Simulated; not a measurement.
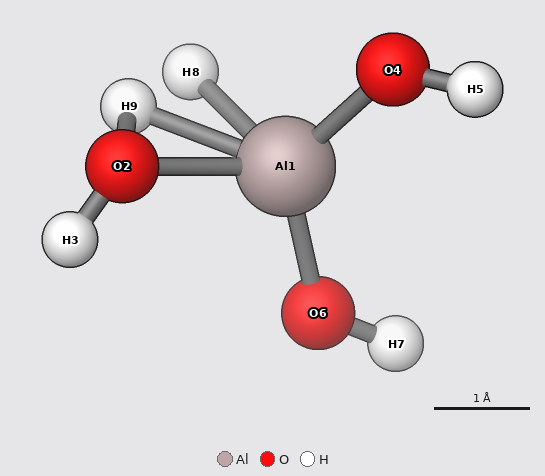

Fig. 1: The starting structure (ball-and-stick view, seen at a tilt; atoms are numbered from 1 in the order of the input). Sticks mark near contacts. Bond lengths as drawn: Al–H 1.79 to 1.81 Å, Al–O 1.71 to 1.84 Å and H–O 0.94 to 1.24 Å.

## Molecular dynamics, with input and output: AlH5O3 (part 1 of 5)

AlH5O3, computed with RHF/cc-pVDZ.

It belongs to a series of runs on one base structure; here: dynamics from the highest image of the converged band. Figures and captions count atoms from 1; the log counts them from 0 in places.

Output:
```
Engine: dft, aarch64-unknown-linux-gnu
Functional definition: HF
  exchange = exact_x
  correlation = 0
883 factors; integrals over basis functions are off by at most 3.8e-4 eV
mean field evaluation 1: about -12770.2949 eV, gradient 5.5e1 eV
mean field evaluation 2: about -12770.3608 eV, gradient 5.5e1 eV
mean field evaluation 4: about -12775.8891 eV, gradient 2.5e0 eV
mean field evaluation 8: about -12775.9293 eV, gradient 1.7e-1 eV
mean field -12775.92937311 eV, -469.5067446257 hartree, gradient 3.0e-5 eV, S^2 0.000000; 0 other end points of the search recorded, 0 dependent functions left out
the calculation of the forces begins
reference -12775.92937311 eV, -469.5067446257 hartree; 21, 21 occupied and 64, 64 virtual orbitals, 883 factors
md step     0: t =     0.00 fs  T =   100.0 K  F+E_penalty+E_count = -12775.92937311 eV  E_kin = 0.090482 eV  conserved = -12775.83889111 eV  (34 SCF iters)
these checks for a lower state are left out or cut short: starts, cluster_reference, orbital_swaps, neighbouring_geometries, increment
883 factors; integrals over basis functions are off by at most 3.8e-4 eV
mean field evaluation 16: about -12775.9273 eV, gradient 7.6e-4 eV
mean field -12775.92732001 eV, -469.5066691757 hartree, gradient 6.2e-5 eV, S^2 0.000000; 0 other end points of the search recorded, 0 dependent functions left out
the calculation of the forces begins
reference -12775.92732001 eV, -469.5066691757 hartree; 21, 21 occupied and 64, 64 virtual orbitals, 883 factors
md step     1: t =     0.50 fs  T =    97.8 K  F+E_penalty+E_count = -12775.92732001 eV  E_kin = 0.088505 eV  conserved = -12775.83881459 eV  (33 SCF iters)
[... from here on the SCF iterations and repeated set-up lines of each step are left out, up to the last step ...]
md step     2: t =     1.00 fs  T =    92.4 K  F+E_penalty+E_count = -12775.92225554 eV  E_kin = 0.083610 eV  conserved = -12775.83864595 eV  (34 SCF iters)
md step     3: t =     1.50 fs  T =    86.5 K  F+E_penalty+E_count = -12775.91677847 eV  E_kin = 0.078302 eV  conserved = -12775.83847614 eV  (33 SCF iters)
md step     4: t =     2.00 fs  T =    83.1 K  F+E_penalty+E_count = -12775.91353796 eV  E_kin = 0.075157 eV  conserved = -12775.83838133 eV  (33 SCF iters)
md step     5: t =     2.50 fs  T =    83.6 K  F+E_penalty+E_count = -12775.91403338 eV  E_kin = 0.075642 eV  conserved = -12775.83839153 eV  (34 SCF iters)
md step     6: t =     3.00 fs  T =    88.0 K  F+E_penalty+E_count = -12775.91813537 eV  E_kin = 0.079654 eV  conserved = -12775.83848104 eV  (34 SCF iters)
md step     7: t =     3.50 fs  T =    95.0 K  F+E_penalty+E_count = -12775.92449393 eV  E_kin = 0.085916 eV  conserved = -12775.83857801 eV  (34 SCF iters)
md step     8: t =     4.00 fs  T =   102.9 K  F+E_penalty+E_count = -12775.93167482 eV  E_kin = 0.093081 eV  conserved = -12775.83859350 eV  (34 SCF iters)
md step     9: t =     4.50 fs  T =   111.7 K  F+E_penalty+E_count = -12775.93954407 eV  E_kin = 0.101075 eV  conserved = -12775.83846866 eV  (33 SCF iters)
md step    10: t =     5.00 fs  T =   123.7 K  F+E_penalty+E_count = -12775.95015095 eV  E_kin = 0.111926 eV  conserved = -12775.83822470 eV  (33 SCF iters)
md step    11: t =     5.50 fs  T =   143.0 K  F+E_penalty+E_count = -12775.96737697 eV  E_kin = 0.129402 eV  conserved = -12775.83797498 eV  (32 SCF iters)
md step    12: t =     6.00 fs  T =   173.9 K  F+E_penalty+E_count = -12775.99521671 eV  E_kin = 0.157345 eV  conserved = -12775.83787194 eV  (32 SCF iters)
md step    13: t =     6.50 fs  T =   218.3 K  F+E_penalty+E_count = -12776.03552600 eV  E_kin = 0.197505 eV  conserved = -12775.83802121 eV  (32 SCF iters)
md step    14: t =     7.00 fs  T =   274.2 K  F+E_penalty+E_count = -12776.08651564 eV  E_kin = 0.248070 eV  conserved = -12775.83844560 eV  (32 SCF iters)
md step    15: t =     7.50 fs  T =   335.3 K  F+E_penalty+E_count = -12776.14254431 eV  E_kin = 0.303424 eV  conserved = -12775.83912041 eV  (32 SCF iters)
md step    16: t =     8.00 fs  T =   392.1 K  F+E_penalty+E_count = -12776.19476824 eV  E_kin = 0.354791 eV  conserved = -12775.83997741 eV  (33 SCF iters)
md step    17: t =     8.50 fs  T =   433.1 K  F+E_penalty+E_count = -12776.23261761 eV  E_kin = 0.391848 eV  conserved = -12775.84076967 eV  (33 SCF iters)
md step    18: t =     9.00 fs  T =   449.8 K  F+E_penalty+E_count = -12776.24786262 eV  E_kin = 0.406950 eV  conserved = -12775.84091240 eV  (33 SCF iters)
md step    19: t =     9.50 fs  T =   445.5 K  F+E_penalty+E_count = -12776.24291145 eV  E_kin = 0.403141 eV  conserved = -12775.83977054 eV  (33 SCF iters)
md step    20: t =    10.00 fs  T =   442.8 K  F+E_penalty+E_count = -12776.23838753 eV  E_kin = 0.400689 eV  conserved = -12775.83769860 eV  (56 SCF iters)
md step    21: t =    10.50 fs  T =   474.5 K  F+E_penalty+E_count = -12776.26589312 eV  E_kin = 0.429305 eV  conserved = -12775.83658795 eV  (33 SCF iters)
md step    22: t =    11.00 fs  T =   555.9 K  F+E_penalty+E_count = -12776.34094059 eV  E_kin = 0.502955 eV  conserved = -12775.83798593 eV  (34 SCF iters)
md step    23: t =    11.50 fs  T =   665.0 K  F+E_penalty+E_count = -12776.44254502 eV  E_kin = 0.601701 eV  conserved = -12775.84084373 eV  (33 SCF iters)
md step    24: t =    12.00 fs  T =   757.5 K  F+E_penalty+E_count = -12776.52822426 eV  E_kin = 0.685431 eV  conserved = -12775.84279359 eV  (33 SCF iters)
md step    25: t =    12.50 fs  T =   801.1 K  F+E_penalty+E_count = -12776.56761716 eV  E_kin = 0.724828 eV  conserved = -12775.84278961 eV  (33 SCF iters)
md step    26: t =    13.00 fs  T =   793.1 K  F+E_penalty+E_count = -12776.55899275 eV  E_kin = 0.717590 eV  conserved = -12775.84140270 eV  (32 SCF iters)
md step    27: t =    13.50 fs  T =   754.5 K  F+E_penalty+E_count = -12776.52230700 eV  E_kin = 0.682648 eV  conserved = -12775.83965878 eV  (32 SCF iters)
md step    28: t =    14.00 fs  T =   713.8 K  F+E_penalty+E_count = -12776.48412780 eV  E_kin = 0.645852 eV  conserved = -12775.83827559 eV  (32 SCF iters)
md step    29: t =    14.50 fs  T =   694.8 K  F+E_penalty+E_count = -12776.46622831 eV  E_kin = 0.628692 eV  conserved = -12775.83753663 eV  (33 SCF iters)
md step    30: t =    15.00 fs  T =   710.8 K  F+E_penalty+E_count = -12776.48057158 eV  E_kin = 0.643126 eV  conserved = -12775.83744583 eV  (34 SCF iters)
md step    31: t =    15.50 fs  T =   763.5 K  F+E_penalty+E_count = -12776.52874203 eV  E_kin = 0.690809 eV  conserved = -12775.83793324 eV  (34 SCF iters)
md step    32: t =    16.00 fs  T =   844.2 K  F+E_penalty+E_count = -12776.60286145 eV  E_kin = 0.763888 eV  conserved = -12775.83897363 eV  (34 SCF iters)
md step    33: t =    16.50 fs  T =   934.7 K  F+E_penalty+E_count = -12776.68626462 eV  E_kin = 0.845742 eV  conserved = -12775.84052290 eV  (33 SCF iters)
md step    34: t =    17.00 fs  T =  1008.7 K  F+E_penalty+E_count = -12776.75495106 eV  E_kin = 0.912710 eV  conserved = -12775.84224109 eV  (32 SCF iters)
md step    35: t =    17.50 fs  T =  1039.6 K  F+E_penalty+E_count = -12776.78383190 eV  E_kin = 0.940669 eV  conserved = -12775.84316290 eV  (33 SCF iters)
md step    36: t =    18.00 fs  T =  1016.6 K  F+E_penalty+E_count = -12776.76179712 eV  E_kin = 0.919846 eV  conserved = -12775.84195128 eV  (33 SCF iters)
md step    37: t =    18.50 fs  T =   963.2 K  F+E_penalty+E_count = -12776.71004067 eV  E_kin = 0.871482 eV  conserved = -12775.83855847 eV  (33 SCF iters)
md step    38: t =    19.00 fs  T =   932.4 K  F+E_penalty+E_count = -12776.67947311 eV  E_kin = 0.843623 eV  conserved = -12775.83584984 eV  (33 SCF iters)
md step    39: t =    19.50 fs  T =   963.5 K  F+E_penalty+E_count = -12776.70873917 eV  E_kin = 0.871774 eV  conserved = -12775.83696566 eV  (33 SCF iters)
md step    40: t =    20.00 fs  T =  1040.0 K  F+E_penalty+E_count = -12776.78173921 eV  E_kin = 0.941055 eV  conserved = -12775.84068422 eV  (33 SCF iters)
md step    41: t =    20.50 fs  T =  1106.3 K  F+E_penalty+E_count = -12776.84421327 eV  E_kin = 1.001001 eV  conserved = -12775.84321265 eV  (33 SCF iters)
md step    42: t =    21.00 fs  T =  1120.2 K  F+E_penalty+E_count = -12776.85660418 eV  E_kin = 1.013557 eV  conserved = -12775.84304676 eV  (33 SCF iters)
md step    43: t =    21.50 fs  T =  1079.8 K  F+E_penalty+E_count = -12776.81831531 eV  E_kin = 0.977048 eV  conserved = -12775.84126744 eV  (33 SCF iters)
md step    44: t =    22.00 fs  T =  1011.5 K  F+E_penalty+E_count = -12776.75451985 eV  E_kin = 0.915186 eV  conserved = -12775.83933377 eV  (33 SCF iters)
md step    45: t =    22.50 fs  T =   946.8 K  F+E_penalty+E_count = -12776.69465820 eV  E_kin = 0.856671 eV  conserved = -12775.83798728 eV  (33 SCF iters)
md step    46: t =    23.00 fs  T =   909.3 K  F+E_penalty+E_count = -12776.66013868 eV  E_kin = 0.822780 eV  conserved = -12775.83735896 eV  (33 SCF iters)
md step    47: t =    23.50 fs  T =   910.5 K  F+E_penalty+E_count = -12776.66124551 eV  E_kin = 0.823870 eV  conserved = -12775.83737570 eV  (34 SCF iters)
md step    48: t =    24.00 fs  T =   950.1 K  F+E_penalty+E_count = -12776.69769009 eV  E_kin = 0.859674 eV  conserved = -12775.83801613 eV  (34 SCF iters)
md step    49: t =    24.50 fs  T =  1016.4 K  F+E_penalty+E_count = -12776.75896636 eV  E_kin = 0.919647 eV  conserved = -12775.83931889 eV  (34 SCF iters)
md step    50: t =    25.00 fs  T =  1086.6 K  F+E_penalty+E_count = -12776.82435276 eV  E_kin = 0.983197 eV  conserved = -12775.84115565 eV  (34 SCF iters)
md step    51: t =    25.50 fs  T =  1130.7 K  F+E_penalty+E_count = -12776.86596612 eV  E_kin = 1.023125 eV  conserved = -12775.84284123 eV  (34 SCF iters)
md step    52: t =    26.00 fs  T =  1124.3 K  F+E_penalty+E_count = -12776.86025925 eV  E_kin = 1.017290 eV  conserved = -12775.84296960 eV  (33 SCF iters)
md step    53: t =    26.50 fs  T =  1070.2 K  F+E_penalty+E_count = -12776.80876000 eV  E_kin = 0.968314 eV  conserved = -12775.84044551 eV  (33 SCF iters)
md step    54: t =    27.00 fs  T =  1010.7 K  F+E_penalty+E_count = -12776.75125165 eV  E_kin = 0.914460 eV  conserved = -12775.83679161 eV  (56 SCF iters)
md step    55: t =    27.50 fs  T =  1000.3 K  F+E_penalty+E_count = -12776.74098932 eV  E_kin = 0.905083 eV  conserved = -12775.83590628 eV  (34 SCF iters)
md step    56: t =    28.00 fs  T =  1051.8 K  F+E_penalty+E_count = -12776.79054807 eV  E_kin = 0.951648 eV  conserved = -12775.83890015 eV  (33 SCF iters)
md step    57: t =    28.50 fs  T =  1121.4 K  F+E_penalty+E_count = -12776.85699418 eV  E_kin = 1.014677 eV  conserved = -12775.84231745 eV  (32 SCF iters)
md step    58: t =    29.00 fs  T =  1155.5 K  F+E_penalty+E_count = -12776.88873733 eV  E_kin = 1.045483 eV  conserved = -12775.84325403 eV  (32 SCF iters)
md step    59: t =    29.50 fs  T =  1134.3 K  F+E_penalty+E_count = -12776.86832738 eV  E_kin = 1.026320 eV  conserved = -12775.84200749 eV  (31 SCF iters)
md step    60: t =    30.00 fs  T =  1073.7 K  F+E_penalty+E_count = -12776.81166409 eV  E_kin = 0.971543 eV  conserved = -12775.84012128 eV  (32 SCF iters)
md step    61: t =    30.50 fs  T =  1003.4 K  F+E_penalty+E_count = -12776.74652299 eV  E_kin = 0.907934 eV  conserved = -12775.83858885 eV  (33 SCF iters)
md step    62: t =    31.00 fs  T =   949.5 K  F+E_penalty+E_count = -12776.69680259 eV  E_kin = 0.859123 eV  conserved = -12775.83767997 eV  (33 SCF iters)
md step    63: t =    31.50 fs  T =   928.1 K  F+E_penalty+E_count = -12776.67715490 eV  E_kin = 0.839775 eV  conserved = -12775.83737953 eV  (32 SCF iters)
md step    64: t =    32.00 fs  T =   944.6 K  F+E_penalty+E_count = -12776.69242711 eV  E_kin = 0.854723 eV  conserved = -12775.83770361 eV  (34 SCF iters)
md step    65: t =    32.50 fs  T =   993.0 K  F+E_penalty+E_count = -12776.73725149 eV  E_kin = 0.898506 eV  conserved = -12775.83874584 eV  (33 SCF iters)
md step    66: t =    33.00 fs  T =  1054.9 K  F+E_penalty+E_count = -12776.79502165 eV  E_kin = 0.954523 eV  conserved = -12775.84049832 eV  (34 SCF iters)
md step    67: t =    33.50 fs  T =  1101.3 K  F+E_penalty+E_count = -12776.83901014 eV  E_kin = 0.996521 eV  conserved = -12775.84248891 eV  (34 SCF iters)
md step    68: t =    34.00 fs  T =  1102.4 K  F+E_penalty+E_count = -12776.84089748 eV  E_kin = 0.997445 eV  conserved = -12775.84345208 eV  (34 SCF iters)
md step    69: t =    34.50 fs  T =  1048.3 K  F+E_penalty+E_count = -12776.79037565 eV  E_kin = 0.948536 eV  conserved = -12775.84183974 eV  (34 SCF iters)
md step    70: t =    35.00 fs  T =   970.3 K  F+E_penalty+E_count = -12776.71595994 eV  E_kin = 0.877969 eV  conserved = -12775.83799112 eV  (27 SCF iters)
md step    71: t =    35.50 fs  T =   928.9 K  F+E_penalty+E_count = -12776.67605091 eV  E_kin = 0.840507 eV  conserved = -12775.83554438 eV  (27 SCF iters)
md step    72: t =    36.00 fs  T =   960.1 K  F+E_penalty+E_count = -12776.70611125 eV  E_kin = 0.868693 eV  conserved = -12775.83741824 eV  (27 SCF iters)
md step    73: t =    36.50 fs  T =  1036.3 K  F+E_penalty+E_count = -12776.77899500 eV  E_kin = 0.937665 eV  conserved = -12775.84133001 eV  (28 SCF iters)
md step    74: t =    37.00 fs  T =  1096.8 K  F+E_penalty+E_count = -12776.83578855 eV  E_kin = 0.992393 eV  conserved = -12775.84339547 eV  (27 SCF iters)
md step    75: t =    37.50 fs  T =  1103.6 K  F+E_penalty+E_count = -12776.84135568 eV  E_kin = 0.998529 eV  conserved = -12775.84282687 eV  (26 SCF iters)
md step    76: t =    38.00 fs  T =  1059.5 K  F+E_penalty+E_count = -12776.79970338 eV  E_kin = 0.958674 eV  conserved = -12775.84102962 eV  (26 SCF iters)
md step    77: t =    38.50 fs  T =   990.9 K  F+E_penalty+E_count = -12776.73582699 eV  E_kin = 0.896553 eV  conserved = -12775.83927353 eV  (28 SCF iters)
md step    78: t =    39.00 fs  T =   926.5 K  F+E_penalty+E_count = -12776.67636108 eV  E_kin = 0.838317 eV  conserved = -12775.83804417 eV  (27 SCF iters)
md step    79: t =    39.50 fs  T =   887.8 K  F+E_penalty+E_count = -12776.64075596 eV  E_kin = 0.803332 eV  conserved = -12775.83742429 eV  (27 SCF iters)
md step    80: t =    40.00 fs  T =   885.8 K  F+E_penalty+E_count = -12776.63895536 eV  E_kin = 0.801497 eV  conserved = -12775.83745874 eV  (27 SCF iters)
md step    81: t =    40.50 fs  T =   919.6 K  F+E_penalty+E_count = -12776.67029279 eV  E_kin = 0.832039 eV  conserved = -12775.83825423 eV  (27 SCF iters)
md step    82: t =    41.00 fs  T =   975.0 K  F+E_penalty+E_count = -12776.72202478 eV  E_kin = 0.882170 eV  conserved = -12775.83985495 eV  (27 SCF iters)
md step    83: t =    41.50 fs  T =  1025.2 K  F+E_penalty+E_count = -12776.76950719 eV  E_kin = 0.927600 eV  conserved = -12775.84190678 eV  (27 SCF iters)
md step    84: t =    42.00 fs  T =  1038.4 K  F+E_penalty+E_count = -12776.78286330 eV  E_kin = 0.939570 eV  conserved = -12775.84329361 eV  (27 SCF iters)
md step    85: t =    42.50 fs  T =   997.2 K  F+E_penalty+E_count = -12776.74471096 eV  E_kin = 0.902330 eV  conserved = -12775.84238085 eV  (34 SCF iters)
md step    86: t =    43.00 fs  T =   921.9 K  F+E_penalty+E_count = -12776.67300135 eV  E_kin = 0.834110 eV  conserved = -12775.83889110 eV  (34 SCF iters)
md step    87: t =    43.50 fs  T =   868.0 K  F+E_penalty+E_count = -12776.62123039 eV  E_kin = 0.785354 eV  conserved = -12775.83587680 eV  (34 SCF iters)
md step    88: t =    44.00 fs  T =   880.1 K  F+E_penalty+E_count = -12776.63318447 eV  E_kin = 0.796349 eV  conserved = -12775.83683586 eV  (34 SCF iters)
md step    89: t =    44.50 fs  T =   944.7 K  F+E_penalty+E_count = -12776.69522679 eV  E_kin = 0.854738 eV  conserved = -12775.84048847 eV  (34 SCF iters)
md step    90: t =    45.00 fs  T =  1006.2 K  F+E_penalty+E_count = -12776.75336639 eV  E_kin = 0.910451 eV  conserved = -12775.84291532 eV  (34 SCF iters)
md step    91: t =    45.50 fs  T =  1022.7 K  F+E_penalty+E_count = -12776.76811696 eV  E_kin = 0.925320 eV  conserved = -12775.84279696 eV  (56 SCF iters)
md step    92: t =    46.00 fs  T =   989.8 K  F+E_penalty+E_count = -12776.73693828 eV  E_kin = 0.895624 eV  conserved = -12775.84131438 eV  (34 SCF iters)
md step    93: t =    46.50 fs  T =   928.6 K  F+E_penalty+E_count = -12776.67991817 eV  E_kin = 0.840194 eV  conserved = -12775.83972398 eV  (34 SCF iters)
md step    94: t =    47.00 fs  T =   864.8 K  F+E_penalty+E_count = -12776.62104198 eV  E_kin = 0.782524 eV  conserved = -12775.83851792 eV  (35 SCF iters)
md step    95: t =    47.50 fs  T =   819.6 K  F+E_penalty+E_count = -12776.57940722 eV  E_kin = 0.741628 eV  conserved = -12775.83777896 eV  (34 SCF iters)
md step    96: t =    48.00 fs  T =   806.0 K  F+E_penalty+E_count = -12776.56684715 eV  E_kin = 0.729267 eV  conserved = -12775.83758062 eV  (33 SCF iters)
md step    97: t =    48.50 fs  T =   827.0 K  F+E_penalty+E_count = -12776.58638100 eV  E_kin = 0.748307 eV  conserved = -12775.83807363 eV  (34 SCF iters)
md step    98: t =    49.00 fs  T =   873.8 K  F+E_penalty+E_count = -12776.62995871 eV  E_kin = 0.790588 eV  conserved = -12775.83937107 eV  (34 SCF iters)
md step    99: t =    49.50 fs  T =   924.0 K  F+E_penalty+E_count = -12776.67732461 eV  E_kin = 0.836053 eV  conserved = -12775.84127152 eV  (34 SCF iters)
md step   100: t =    50.00 fs  T =   947.3 K  F+E_penalty+E_count = -12776.70010976 eV  E_kin = 0.857177 eV  conserved = -12775.84293257 eV  (34 SCF iters)
md step   101: t =    50.50 fs  T =   920.3 K  F+E_penalty+E_count = -12776.67558810 eV  E_kin = 0.832703 eV  conserved = -12775.84288547 eV  (34 SCF iters)
md step   102: t =    51.00 fs  T =   848.6 K  F+E_penalty+E_count = -12776.60810366 eV  E_kin = 0.767826 eV  conserved = -12775.84027734 eV  (34 SCF iters)
md step   103: t =    51.50 fs  T =   775.7 K  F+E_penalty+E_count = -12776.53876304 eV  E_kin = 0.701852 eV  conserved = -12775.83691088 eV  (35 SCF iters)
md step   104: t =    52.00 fs  T =   752.5 K  F+E_penalty+E_count = -12776.51717428 eV  E_kin = 0.680869 eV  conserved = -12775.83630551 eV  (34 SCF iters)
md step   105: t =    52.50 fs  T =   788.4 K  F+E_penalty+E_count = -12776.55237336 eV  E_kin = 0.713387 eV  conserved = -12775.83898596 eV  (33 SCF iters)
md step   106: t =    53.00 fs  T =   843.9 K  F+E_penalty+E_count = -12776.60538277 eV  E_kin = 0.763535 eV  conserved = -12775.84184739 eV  (33 SCF iters)
md step   107: t =    53.50 fs  T =   872.0 K  F+E_penalty+E_count = -12776.63173885 eV  E_kin = 0.789047 eV  conserved = -12775.84269208 eV  (33 SCF iters)
md step   108: t =    54.00 fs  T =   854.4 K  F+E_penalty+E_count = -12776.61491146 eV  E_kin = 0.773046 eV  conserved = -12775.84186569 eV  (33 SCF iters)
md step   109: t =    54.50 fs  T =   800.2 K  F+E_penalty+E_count = -12776.56451760 eV  E_kin = 0.724051 eV  conserved = -12775.84046657 eV  (32 SCF iters)
md step   110: t =    55.00 fs  T =   731.5 K  F+E_penalty+E_count = -12776.50096810 eV  E_kin = 0.661832 eV  conserved = -12775.83913636 eV  (33 SCF iters)
md step   111: t =    55.50 fs  T =   670.6 K  F+E_penalty+E_count = -12776.44492963 eV  E_kin = 0.606812 eV  conserved = -12775.83811732 eV  (32 SCF iters)
md step   112: t =    56.00 fs  T =   635.5 K  F+E_penalty+E_count = -12776.41257431 eV  E_kin = 0.575000 eV  conserved = -12775.83757437 eV  (33 SCF iters)
md step   113: t =    56.50 fs  T =   635.2 K  F+E_penalty+E_count = -12776.41244167 eV  E_kin = 0.574731 eV  conserved = -12775.83771059 eV  (34 SCF iters)
md step   114: t =    57.00 fs  T =   667.0 K  F+E_penalty+E_count = -12776.44217050 eV  E_kin = 0.603474 eV  conserved = -12775.83869693 eV  (33 SCF iters)
md step   115: t =    57.50 fs  T =   713.7 K  F+E_penalty+E_count = -12776.48621068 eV  E_kin = 0.645740 eV  conserved = -12775.84047091 eV  (33 SCF iters)
md step   116: t =    58.00 fs  T =   746.3 K  F+E_penalty+E_count = -12776.51766677 eV  E_kin = 0.675243 eV  conserved = -12775.84242328 eV  (32 SCF iters)
md step   117: t =    58.50 fs  T =   735.5 K  F+E_penalty+E_count = -12776.50872253 eV  E_kin = 0.665509 eV  conserved = -12775.84321324 eV  (31 SCF iters)
md step   118: t =    59.00 fs  T =   673.6 K  F+E_penalty+E_count = -12776.45102718 eV  E_kin = 0.609524 eV  conserved = -12775.84150276 eV  (32 SCF iters)
md step   119: t =    59.50 fs  T =   591.6 K  F+E_penalty+E_count = -12776.37331718 eV  E_kin = 0.535302 eV  conserved = -12775.83801518 eV  (33 SCF iters)
```

Timing: the run behind this (9 atoms in its input) needed 4.5 min of wall time on one thread of Arm Neoverse V1, with a peak memory of 0.14 GiB. Command: `dft run input.yaml --threads 1 --pin off --max-ram 2048MiB --backend cpu --events-out ev --progress --plain --runs-dir out`. The host was shared with other jobs. The program was a development build.
